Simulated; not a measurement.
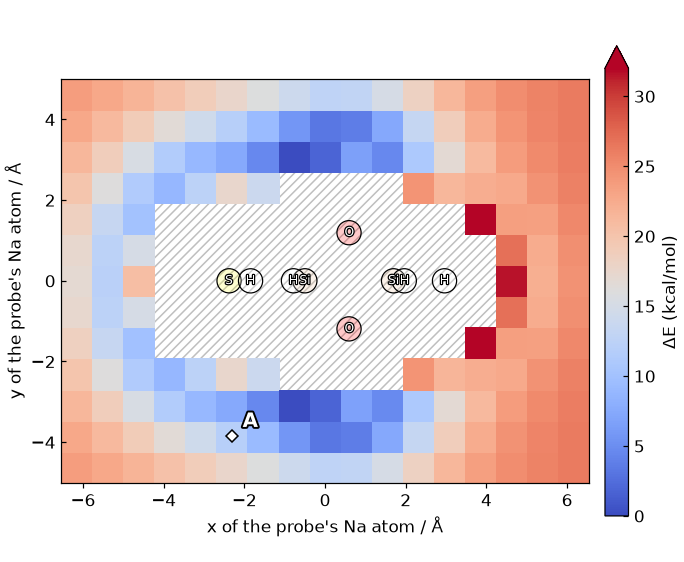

H₄O₂SSi₂ (SMILES S[SiH]1O[SiH2]O1) with the probe Na+. The probe is moved over the molecule's main plane. Coordinates scanned: (1) x of the probe's Na atom; (2) y of the probe's Na atom. Nothing is relaxed (molecule and probe rigid). The scan uses a 17 × 13 grid. At 61 points there is no value (left out of the scan, as a rule where atoms come close). Points are written as (first, second). All energies are given in kcal/mol relative to the lowest grid point. Energies and slopes of some neighbouring points disagree (a jump in structure or state, or too coarse a mesh). All numbers below come from RKS PBE0-D4/def2-SVP.

Drawn: one coloured cell a grid point, labelled circles for the molecule's atoms, projected on the plane, one colour for all values above the top of the scale, hatched blanks where no value was computed, the point A.

Is A at rest? If not, where is it pushed?

Answer. A, at (−2.31 Å, −3.85 Å), is not a stationary point. The computed force is 0.39 eV/Å in the plane, pointing up in the picture (components 0.14 and 0.36 eV/Å).

Timing: the run behind this (10 atoms in its input) took 36 min on one thread of Arm Neoverse N1. Launch command: `dft run input.yaml --threads 1 --pin off --max-ram 2560MiB --backend cpu --events-out ev --progress --plain --runs-dir out`. The host was shared, so the time is rough. The program was a development build.
